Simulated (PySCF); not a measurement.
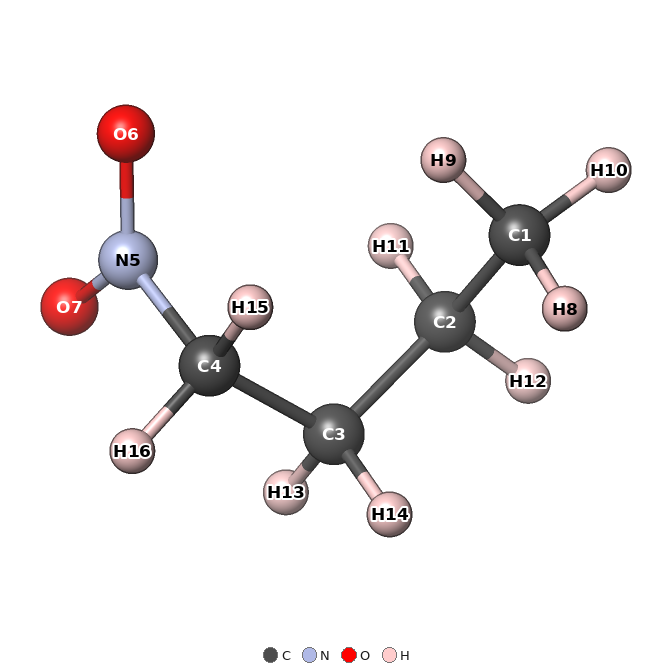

The geometry was computed by an optimisation with GFN2-xTB. No frequency run is at hand to confirm it as a minimum. Properties computed with B3LYP/pcJ-1 indirect spin-spin coupling, non-relativistic, gas phase (PySCF 2.14.0). Isotopes: 13C, 1H, 15N, 17O.

Give the spin–spin coupling constants of these pairs, with the number of bonds between them: C4/N5, N5/O6, C3/N5, C2/N5, N5/H14, N5/H13.

```csv
pair,bonds apart,J (Hz)
"C4, N5",1,−11.3
"N5, O6",1,−43.5
"C3, N5",2,0.6
"C2, N5",3,−0.6
"N5, H14",3,−6.8
"N5, H13",3,−1.0
```

Time and hardware: the B3LYP/pcJ-1 indirect spin-spin coupling run behind this (16 atoms in its input) took 43 s of wall time on one thread (processor not recorded).
